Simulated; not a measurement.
Geometry relaxation, with input and output: AlPNH$_{4}$OF (charge +1)

AlPNH$_{4}$OF, charge +1, multiplicity 2, computed with wB97X-V/def2-SVP, UKS.

The geometry comes from this level: PBE0-D4/def2-TZVP.

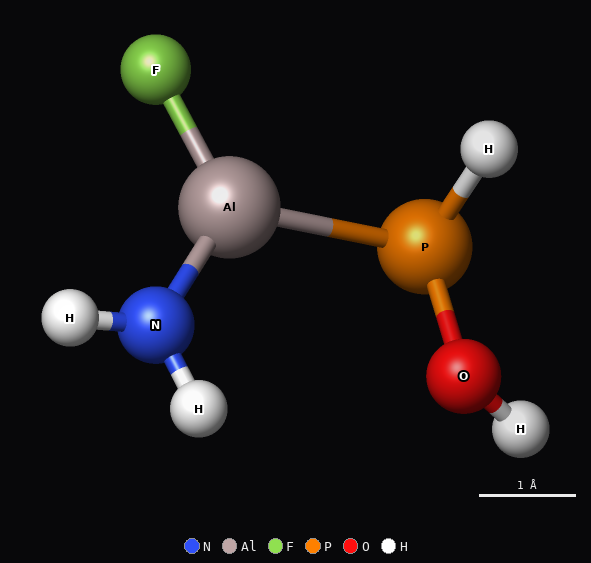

**Figure 1.** The input geometry (ball-and-stick view, seen at a tilt). Sticks mark near contacts. Bond lengths as drawn: Al–F 1.65 Å, Al–N 1.75 Å, Al–P 2.33 Å, H–N 1.01 Å, H–O 0.96 Å, H–P 1.43 Å and O–P 1.68 Å.

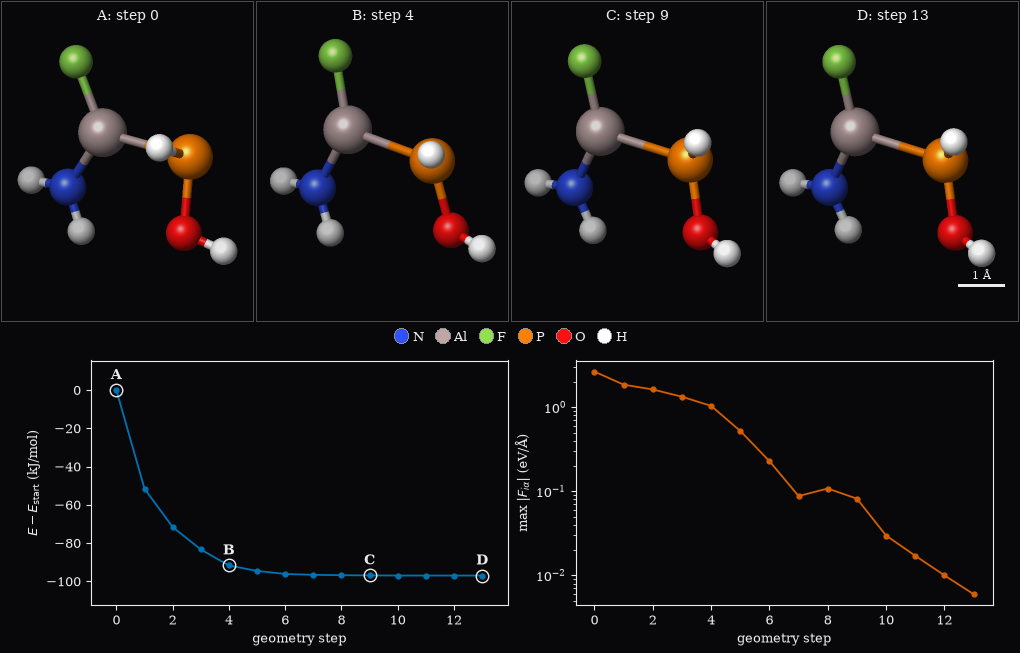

**Figure 2.** Frames of the relaxation (ball-and-stick view, seen at a tilt) above the curves, on which the letters mark them (the first geometry is step 0 here and step 1 in the log).

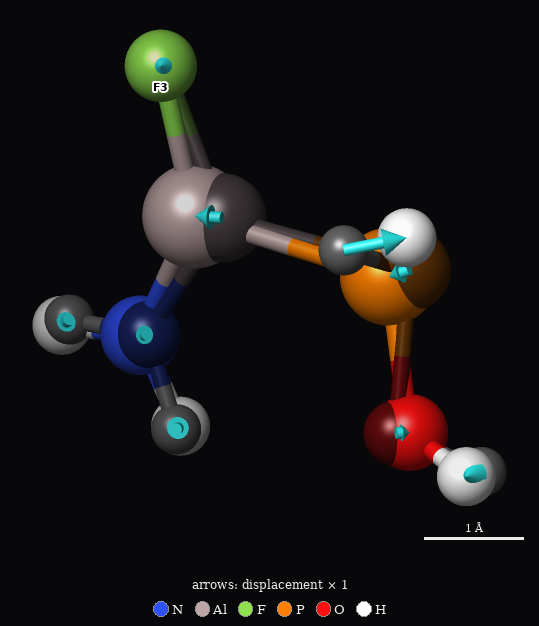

**Figure 3.** Start (faint) and end (solid) with the displacements as teal arrows, at true length (ball-and-stick view, seen at a tilt). The two geometries are laid on each other by the best rigid fit. The atom that moves furthest after the best rigid fit is H8 (0.65 Å). By element the largest moves are H 0.65 Å, F 0.34 Å, Al 0.30 Å, P 0.24 Å, N 0.18 Å, O 0.14 Å. Among the contacts that change: Al2–P4 2.334 → 2.417 Å, P4–O5 1.677 → 1.603 Å, N1–Al2 1.755 → 1.728 Å, O5–H9 0.960 → 0.974 Å. Among the angles that change: Al2–P4–H8 92.8° → 121.7°, N1–Al2–F3 119.8° → 141.0°, F3–Al2–P4 119.0° → 104.9°. Over 13 geometry steps the energy falls by 96.9 kJ/mol. The largest force component goes from 2.7 to 0.006 eV/Å. (Atoms are counted from 1 in the order of the input.)

The input that produced these results follows, with the program's output.

### Input
```yaml
crystal:
  periodic: [false, false, false]
  atoms:
    - {symbol: N, position_ang: [1.489200, 1.004600, -0.185800]}
    - {symbol: Al, position_ang: [0.882400, -0.572900, 0.285200]}
    - {symbol: F, position_ang: [1.905300, -1.677400, 0.966000]}
    - {symbol: P, position_ang: [-1.322700, -1.196100, -0.158400]}
    - {symbol: O, position_ang: [-1.889900, 0.351100, -0.471500]}
    - {symbol: H, position_ang: [0.893900, 1.722700, -0.565900]}
    - {symbol: H, position_ang: [2.431700, 1.338900, -0.072400]}
    - {symbol: H, position_ang: [-1.643200, -1.310200, 1.230300]}
    - {symbol: H, position_ang: [-2.658100, 0.293000, -1.044600]}
basis:
  gaussian: {orbitals: def2-SVP}
total_charge: 1
magnetization: {spin_polarized: true, initial_magnetization: 1}
hamiltonian: {xc: {name: wB97X-V}}
relax: {}
```

Launched with:
```bash
dft run run.yaml --threads 1 --pin off --max-ram 3480MiB --events-out events.jsonl --progress --plain --runs-dir runs
```

### What the program printed
```
The last accepted step is kept in runs//last_step.txt (removed where the run ends without a failure and the disk answers)
Functional definition: wB97X-V
  name "wB97X-V"
  parameter omega = 0.3/bohr
  parameter cx = 0.167
  parameter cx1 = 0.603
  parameter cx2 = 1.194
  parameter css0 = 0.556
  parameter css1 = -0.257
  parameter cos0 = 1.219
  parameter cos1 = -1.850
  parameter b = 6.0
  parameter c = 0.01
  exchange = spin_sum(e_x_unif_sr(omega)*poly(b97_u_x, 1 - cx, cx1, cx2)) + cx*exact_x_sr(omega) + exact_x_lr(omega)
  correlation = spin_sum(e_c_pw_same_spin*poly(b97_u_same, css0, css1))
      + integral(e_c_pw_opposite_spin*poly(b97_u_opposite, cos0, cos1)) + vv10(b, c)
996 factors; integrals over basis functions are off by at most 3.9e-4 eV
303 factors; integrals over basis functions are off by at most 5.5e-7 eV
mean field evaluation 1: about -22167.7716 eV, gradient 6.6e1 eV
mean field evaluation 2: about -22150.8054 eV, gradient 8.8e1 eV
mean field evaluation 4: about -22184.1294 eV, gradient 5.0e0 eV
mean field evaluation 8: about -22184.2756 eV, gradient 2.3e-1 eV
mean field evaluation 16: about -22184.2797 eV, gradient 4.5e-3 eV
mean field evaluation 32: about -22183.4168 eV, gradient 7.6e0 eV
mean field -22184.27968103 eV, -815.2572412328 hartree, gradient 3.0e-5 eV, S^2 0.754785; 4 other end points of the search recorded, 0 dependent functions left out
the calculation of the forces begins
reference -22184.27967919 eV, -815.2572411653 hartree; 28, 27 occupied and 70, 71 virtual orbitals, 996 factors
relax step   1: F+E_penalty+E_count = -22184.27968103 eV  Δ(F+E_penalty+E_count) = +0.000e0 eV  max|allowed force component| = 2.658e0 eV/Å  Δτ_max = 0.0000 Å  (79 SCF iters, accepted)
these checks for a lower state are left out or cut short: starts, cluster_reference, orbital_swaps, neighbouring_geometries, increment
996 factors; integrals over basis functions are off by at most 4.1e-4 eV
303 factors; integrals over basis functions are off by at most 5.7e-7 eV
mean field -22184.81379153 eV, -815.2768694320 hartree, gradient 8.1e-5 eV, S^2 0.753459; 0 other end points of the search recorded, 0 dependent functions left out
[... from here on the field's lines of each further geometry are left out, up to the last ...]
relax step   2: F+E_penalty+E_count = -22184.81379153 eV  Δ(F+E_penalty+E_count) = -5.341e-1 eV  max|allowed force component| = 1.861e0 eV/Å  Δτ_max = 0.1948 Å  (40 SCF iters, accepted)
relax step   3: F+E_penalty+E_count = -22185.02155232 eV  Δ(F+E_penalty+E_count) = -2.078e-1 eV  max|allowed force component| = 1.630e0 eV/Å  Δτ_max = 0.1932 Å  (39 SCF iters, accepted)
relax step   4: F+E_penalty+E_count = -22185.14303152 eV  Δ(F+E_penalty+E_count) = -1.215e-1 eV  max|allowed force component| = 1.337e0 eV/Å  Δτ_max = 0.2000 Å  (36 SCF iters, accepted)
relax step   5: F+E_penalty+E_count = -22185.22971795 eV  Δ(F+E_penalty+E_count) = -8.669e-2 eV  max|allowed force component| = 1.039e0 eV/Å  Δτ_max = 0.1545 Å  (36 SCF iters, accepted)
relax step   6: F+E_penalty+E_count = -22185.25916465 eV  Δ(F+E_penalty+E_count) = -2.945e-2 eV  max|allowed force component| = 5.234e-1 eV/Å  Δτ_max = 0.1431 Å  (34 SCF iters, accepted)
relax step   7: F+E_penalty+E_count = -22185.27562355 eV  Δ(F+E_penalty+E_count) = -1.646e-2 eV  max|allowed force component| = 2.288e-1 eV/Å  Δτ_max = 0.1569 Å  (36 SCF iters, accepted)
relax step   8: F+E_penalty+E_count = -22185.28046800 eV  Δ(F+E_penalty+E_count) = -4.844e-3 eV  max|allowed force component| = 8.793e-2 eV/Å  Δτ_max = 0.0659 Å  (34 SCF iters, accepted)
relax step   9: F+E_penalty+E_count = -22185.28248962 eV  Δ(F+E_penalty+E_count) = -2.022e-3 eV  max|allowed force component| = 1.080e-1 eV/Å  Δτ_max = 0.0714 Å  (35 SCF iters, accepted)
relax step  10: F+E_penalty+E_count = -22185.28368221 eV  Δ(F+E_penalty+E_count) = -1.193e-3 eV  max|allowed force component| = 8.183e-2 eV/Å  Δτ_max = 0.0449 Å  (33 SCF iters, accepted)
relax step  11: F+E_penalty+E_count = -22185.28418390 eV  Δ(F+E_penalty+E_count) = -5.017e-4 eV  max|allowed force component| = 2.982e-2 eV/Å  Δτ_max = 0.0299 Å  (32 SCF iters, accepted)
relax step  12: F+E_penalty+E_count = -22185.28432006 eV  Δ(F+E_penalty+E_count) = -1.362e-4 eV  max|allowed force component| = 1.713e-2 eV/Å  Δτ_max = 0.0189 Å  (32 SCF iters, accepted)
relax step  13: F+E_penalty+E_count = -22185.28435653 eV  Δ(F+E_penalty+E_count) = -3.647e-5 eV  max|allowed force component| = 1.001e-2 eV/Å  Δτ_max = 0.0037 Å  (28 SCF iters, accepted)
the calculation of the forces begins
reference -22185.28436196 eV, -815.2941625763 hartree; 28, 27 occupied and 70, 71 virtual orbitals, 996 factors
relax step  14: F+E_penalty+E_count = -22185.28436383 eV  Δ(F+E_penalty+E_count) = -7.299e-6 eV  max|allowed force component| = 5.986e-3 eV/Å  Δτ_max = 0.0016 Å  (26 SCF iters, accepted)
996 factors; integrals over basis functions are off by at most 4.1e-4 eV
303 factors; integrals over basis functions are off by at most 7.1e-7 eV
mean field evaluation 128: about -22185.2482 eV, gradient 2.3e0 eV
mean field -22185.28436383 eV, -815.2941626449 hartree, gradient 2.3e-5 eV, S^2 0.753559; 1 other end points of the search recorded, 0 dependent functions left out
the calculation of the forces begins
reference -22185.28436196 eV, -815.2941625763 hartree; 28, 27 occupied and 70, 71 virtual orbitals, 996 factors
Total energy: -22185.28436196 eV, -815.2941625763 hartree
Atom 0 at     1.636939     1.073016    -0.260892 Å, force     0.001737    -0.005986     0.002533 eV/Å
Atom 1 at     1.133578    -0.452215     0.377074 Å, force     0.003553     0.005950    -0.000235 eV/Å
Atom 2 at     1.716929    -1.740685     1.208888 Å, force    -0.001548    -0.000184    -0.001446 eV/Å
Atom 3 at    -1.166146    -1.017248    -0.108460 Å, force    -0.000893    -0.005891     0.003160 eV/Å
Atom 4 at    -1.950233     0.301666    -0.572748 Å, force    -0.003783     0.005141    -0.001391 eV/Å
Atom 5 at     1.039372     1.729318    -0.759124 Å, force    -0.001978    -0.000057    -0.001077 eV/Å
Atom 6 at     2.577310     1.455924    -0.175976 Å, force    -0.001449     0.000764     0.000047 eV/Å
Atom 7 at    -1.975200    -1.712809     0.826068 Å, force     0.001059     0.001908    -0.002099 eV/Å
Atom 8 at    -2.923949     0.316733    -0.551930 Å, force     0.003301    -0.001644     0.000507 eV/Å
Dipole moment:    -0.848193     0.223755    -0.198168 e Å
```

### Trajectory as extended XYZ (Å, eV, eV/Å), 14 frames, from step=1 to step=14
```
9
Properties=species:S:1:pos:R:3:forces:R:3 step=1 energy=-22184.27968
N     1.4892    1.0046   -0.1858   -1.2600  -0.8698  -0.0378
Al    0.8824   -0.5729    0.2852    2.6581   0.5231  -0.3126
F     1.9053   -1.6774    0.9660   -0.6256  -0.1963   0.0027
P    -1.3227   -1.1961   -0.1584   -0.3791   2.1698   0.8106
O    -1.8899    0.3511   -0.4715    0.7289  -2.3322   0.2044
H     0.8939    1.7227   -0.5659   -0.1594   0.4786  -0.2143
H     2.4317    1.3389   -0.0724    0.5310   0.0752   0.2334
H    -1.6432   -1.3102    1.2303   -0.6538  -0.5133  -0.1833
H    -2.6581    0.2930   -1.0446   -0.8401   0.6648  -0.5031
9
Properties=species:S:1:pos:R:3:forces:R:3 step=2 energy=-22184.81379
N     1.5247    1.0200   -0.2127   -0.6138  -0.4037  -0.0912
Al    1.0303   -0.6028    0.1886    1.3979   0.2852   0.3176
F     1.9396   -1.7284    0.9914   -0.5066  -0.0120  -0.2846
P    -1.2807   -1.1189   -0.0685   -0.8167   1.7704   0.8063
O    -1.9426    0.3497   -0.4774    0.7489  -1.8606  -0.0146
H     0.9022    1.7317   -0.5839    0.0650   0.1432  -0.0798
H     2.4522    1.3977   -0.0377    0.0774   0.0107   0.0271
H    -1.8266   -1.3724    1.2512   -0.0205  -0.2680  -0.6710
H    -2.7103    0.2771   -1.0681   -0.3315   0.3348  -0.0096
9
Properties=species:S:1:pos:R:3:forces:R:3 step=3 energy=-22185.02155
N     1.5561    1.0506   -0.2052   -0.0972  -0.0319  -0.0274
Al    1.1368   -0.5840    0.2013    0.6018  -0.1448   0.6136
F     1.9755   -1.8152    0.9412   -0.5377   0.3911  -0.4460
P    -1.2447   -1.0356    0.0451   -1.1229   1.0902   0.4873
O    -1.9230    0.3298   -0.5955   -0.1311  -1.6296  -0.1096
H     0.9134    1.7669   -0.5477    0.1810  -0.0971   0.0137
H     2.4970    1.4337   -0.0709   -0.2437  -0.0515  -0.0975
H    -2.0177   -1.4000    1.2591    0.5870   0.2027  -1.0689
H    -2.8048    0.2075   -1.0443    0.7628   0.2709   0.6348
9
Properties=species:S:1:pos:R:3:forces:R:3 step=4 energy=-22185.14303
N     1.5808    1.0639   -0.2032   -0.1205  -0.0196  -0.0345
Al    1.1442   -0.5457    0.2639    0.2227   0.0592   0.2725
F     1.9324   -1.8117    0.9587   -0.2074   0.0342  -0.1269
P    -1.2248   -1.0059    0.0081    0.5738  -1.3371   1.1837
O    -1.8950    0.2660   -0.6075   -1.2370   1.0597  -1.1900
H     0.9508    1.7729   -0.5779    0.1158  -0.0502   0.0182
H     2.5253    1.4380   -0.1021   -0.0896   0.0041  -0.0612
H    -2.0844   -1.3752    1.0987    0.3790  -0.2058  -0.2215
H    -2.8408    0.1513   -0.8557    0.3632   0.4555   0.1596
9
Properties=species:S:1:pos:R:3:forces:R:3 step=5 energy=-22185.22972
N     1.6030    1.0851   -0.1768    0.1041   0.0533  -0.0196
Al    1.1393   -0.5053    0.3268    0.2649  -0.0788   0.0715
F     1.8996   -1.8386    0.9285   -0.2443   0.1863  -0.0787
P    -1.2146   -0.9994    0.0326    0.0391  -0.1245   0.2348
O    -1.9166    0.2132   -0.7511   -1.0391  -0.2662   0.0032
H     0.9753    1.8182   -0.5071    0.1137  -0.0664   0.0240
H     2.5734    1.4169   -0.1726   -0.2952  -0.0478  -0.0118
H    -2.0638   -1.3810    1.1198    0.1632   0.0437  -0.2170
H    -2.9070    0.1445   -0.8171    0.8936   0.3003  -0.0064
9
Properties=species:S:1:pos:R:3:forces:R:3 step=6 energy=-22185.25916
N     1.5674    1.0731   -0.2034    0.0478   0.0444  -0.0106
Al    1.1450   -0.5141    0.3388    0.0717  -0.0755   0.0494
F     1.8892   -1.8229    0.9990   -0.1232   0.0837  -0.0404
P    -1.2031   -1.0457    0.0046    0.1140   0.0593   0.0852
O    -1.8582    0.2376   -0.7080   -0.5234  -0.1735   0.0205
H     0.9292    1.7816   -0.5640    0.0596  -0.0720   0.0176
H     2.5229    1.4351   -0.1844   -0.1308  -0.0081  -0.0146
H    -2.0645   -1.4504    1.0650    0.0774   0.0054  -0.1056
H    -2.8395    0.2593   -0.7647    0.4069   0.1361  -0.0013
9
Properties=species:S:1:pos:R:3:forces:R:3 step=7 energy=-22185.27562
N     1.5966    1.0771   -0.2300   -0.0416   0.0007  -0.0013
Al    1.1441   -0.4840    0.3570    0.0073   0.0232  -0.0135
F     1.8060   -1.7900    1.0944   -0.0057  -0.0296   0.0286
P    -1.1722   -1.0518   -0.0458   -0.2288   0.0734  -0.0025
O    -1.9025    0.2246   -0.6886    0.1993   0.0341  -0.0061
H     0.9754    1.7652   -0.6513    0.0047  -0.0363   0.0026
H     2.5427    1.4494   -0.1783    0.0421   0.0322  -0.0069
H    -2.0340   -1.5641    0.9612    0.1066  -0.0331  -0.0140
H    -2.8676    0.3273   -0.6356   -0.0840  -0.0647   0.0131
9
Properties=species:S:1:pos:R:3:forces:R:3 step=8 energy=-22185.28047
N     1.6023    1.0727   -0.2401    0.0074   0.0491  -0.0332
Al    1.1449   -0.4895    0.3397   -0.0047   0.0002   0.0651
F     1.7785   -1.7778    1.1356   -0.0239   0.0144  -0.0322
P    -1.1738   -1.0428   -0.0737   -0.0879   0.0515  -0.0123
O    -1.9129    0.2614   -0.6470    0.0291  -0.0098   0.0124
H     0.9915    1.7401   -0.7101    0.0462  -0.0628   0.0342
H     2.5390    1.4640   -0.1440   -0.0317   0.0064  -0.0245
H    -1.9967   -1.6074    0.9362    0.0287  -0.0064  -0.0230
H    -2.8843    0.3329   -0.6138    0.0368  -0.0425   0.0136
9
Properties=species:S:1:pos:R:3:forces:R:3 step=9 energy=-22185.28249
N     1.6165    1.0765   -0.2461    0.0466   0.0663  -0.0333
Al    1.1355   -0.4652    0.3702    0.0208  -0.0527   0.0199
F     1.7531   -1.7661    1.1606   -0.0323   0.0573  -0.0275
P    -1.1732   -1.0312   -0.0797   -0.0207   0.0544   0.0090
O    -1.9250    0.2856   -0.6069   -0.0374  -0.0604   0.0263
H     1.0065    1.7474   -0.7132    0.0635  -0.0670   0.0471
H     2.5654    1.4493   -0.1846   -0.1080  -0.0169  -0.0097
H    -1.9907   -1.6651    0.8944    0.0090   0.0356  -0.0485
H    -2.8995    0.3224   -0.6117    0.0583  -0.0166   0.0167
9
Properties=species:S:1:pos:R:3:forces:R:3 step=10 energy=-22185.28368
N     1.6281    1.0750   -0.2555    0.0342   0.0415  -0.0164
Al    1.1357   -0.4597    0.3698    0.0221  -0.0305   0.0382
F     1.7348   -1.7531    1.1862   -0.0253   0.0496  -0.0352
P    -1.1699   -1.0239   -0.0899   -0.0205   0.0558  -0.0341
O    -1.9391    0.2939   -0.5866   -0.0018  -0.0381   0.0134
H     1.0247    1.7394   -0.7388    0.0443  -0.0472   0.0326
H     2.5727    1.4540   -0.1772   -0.0818  -0.0194  -0.0125
H    -1.9850   -1.6921    0.8590   -0.0048   0.0054   0.0005
H    -2.9134    0.3201   -0.5840    0.0336  -0.0171   0.0136
9
Properties=species:S:1:pos:R:3:forces:R:3 step=11 energy=-22185.28418
N     1.6351    1.0727   -0.2598    0.0196   0.0028   0.0077
Al    1.1332   -0.4548    0.3751    0.0258   0.0029   0.0046
F     1.7204   -1.7446    1.2040   -0.0166   0.0238  -0.0182
P    -1.1663   -1.0188   -0.1082   -0.0135   0.0220  -0.0139
O    -1.9510    0.2969   -0.5823    0.0154  -0.0045   0.0049
H     1.0360    1.7336   -0.7508    0.0087  -0.0128   0.0046
H     2.5769    1.4539   -0.1756   -0.0298  -0.0073  -0.0047
H    -1.9710   -1.7023    0.8370   -0.0201  -0.0138   0.0117
H    -2.9246    0.3172   -0.5565    0.0105  -0.0132   0.0033
9
Properties=species:S:1:pos:R:3:forces:R:3 step=12 energy=-22185.28432
N     1.6384    1.0737   -0.2624    0.0012  -0.0165   0.0109
Al    1.1322   -0.4507    0.3761    0.0123   0.0100   0.0012
F     1.7130   -1.7388    1.2103    0.0016   0.0001  -0.0017
P    -1.1662   -1.0193   -0.1090   -0.0001  -0.0081   0.0009
O    -1.9498    0.2999   -0.5723   -0.0171   0.0160  -0.0051
H     1.0419    1.7316   -0.7595   -0.0065   0.0032  -0.0059
H     2.5791    1.4557   -0.1762   -0.0031  -0.0024   0.0001
H    -1.9764   -1.7151    0.8241    0.0048  -0.0003   0.0014
H    -2.9235    0.3168   -0.5482    0.0070  -0.0021  -0.0017
9
Properties=species:S:1:pos:R:3:forces:R:3 step=13 energy=-22185.28436
N     1.6376    1.0733   -0.2612    0.0030  -0.0100   0.0055
Al    1.1333   -0.4517    0.3770    0.0072   0.0089   0.0000
F     1.7162   -1.7403    1.2091   -0.0020   0.0014  -0.0028
P    -1.1662   -1.0172   -0.1082   -0.0039  -0.0077   0.0032
O    -1.9508    0.3011   -0.5728   -0.0070   0.0076  -0.0018
H     1.0402    1.7305   -0.7584   -0.0028   0.0003  -0.0021
H     2.5784    1.4553   -0.1767   -0.0042  -0.0006   0.0000
H    -1.9755   -1.7135    0.8257    0.0032   0.0026  -0.0024
H    -2.9246    0.3162   -0.5516    0.0065  -0.0025   0.0003
9
Properties=species:S:1:pos:R:3:forces:R:3 step=14 energy=-22185.28436
N     1.6369    1.0730   -0.2609    0.0017  -0.0060   0.0025
Al    1.1336   -0.4522    0.3771    0.0036   0.0060  -0.0002
F     1.7169   -1.7407    1.2089   -0.0015  -0.0002  -0.0014
P    -1.1661   -1.0172   -0.1085   -0.0009  -0.0059   0.0032
O    -1.9502    0.3017   -0.5727   -0.0038   0.0051  -0.0014
H     1.0394    1.7293   -0.7591   -0.0020  -0.0001  -0.0011
H     2.5773    1.4559   -0.1760   -0.0014   0.0008   0.0000
H    -1.9752   -1.7128    0.8261    0.0011   0.0019  -0.0021
H    -2.9239    0.3167   -0.5519    0.0033  -0.0016   0.0005
```

### Key numbers

```json
{"quantity": "outcome", "value": "converged"}
{"quantity": "total energy", "value": "−815.294163 hartree"}
{"quantity": "basis functions", "value": "98"}
{"quantity": "largest force", "value": "0.007 eV/Å"}
{"quantity": "⟨S²⟩", "value": "0.754"}
{"quantity": "SCF solution under orbital rotations", "value": "stable"}
{"quantity": "hardware", "value": "1 thread of AMD EPYC (Zen 5), 176 GiB of memory available, shared host"}
{"quantity": "wall time", "value": "2.2 min"}
{"quantity": "peak memory", "value": "0.47 GiB"}
```
